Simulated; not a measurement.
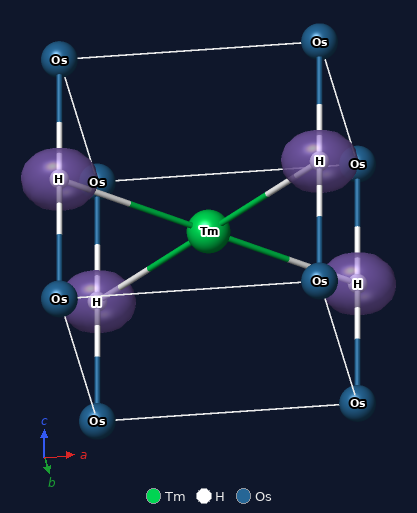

Figure 1: TmHOs. Isosurface of the ELF at 0.85 (purple), seen at an oblique angle. Only the valence region is drawn (cores and ρ < 0.01 e/Å³ removed). Sticks mark near contacts.

Space group P4/mmm; a generated structure, not necessarily the stable one; changed on purpose from its base cell (volume × 1.03, shape and atoms relaxed); computed pressure about −4 GPa in this cell; computed without spin polarisation; no Hubbard U on the f states and no spin–orbit coupling.

Level of theory: DFT PBE, scalar-relativistic, plane waves, PAW; 4f electrons in the core of a trivalent norm-conserving potential.

Core electrons are replaced by pseudopotentials, and the valence fields are smoothed inside the atomic spheres.

Question: Describe the localisation domains.

Answer: The surface consists of one region around a hydrogen nucleus, counted in one cell of 3 atoms. Regions shared between cells count once.

Values along some short contacts:
Os–H (1.78 Å): the ELF climbs to about 1 towards the hydrogen. Tm–H (2.44 Å): the ELF climbs to about 1 towards the hydrogen.

Time and hardware: the PBE fixed-volume relaxation behind this (3 atoms in its input) needed 72 s of wall time on one thread of Intel Xeon at 2.5 GHz (Skylake/Cascade Lake), with a peak memory of 0.48 GiB. The host was shared with other jobs. The program was a development build.
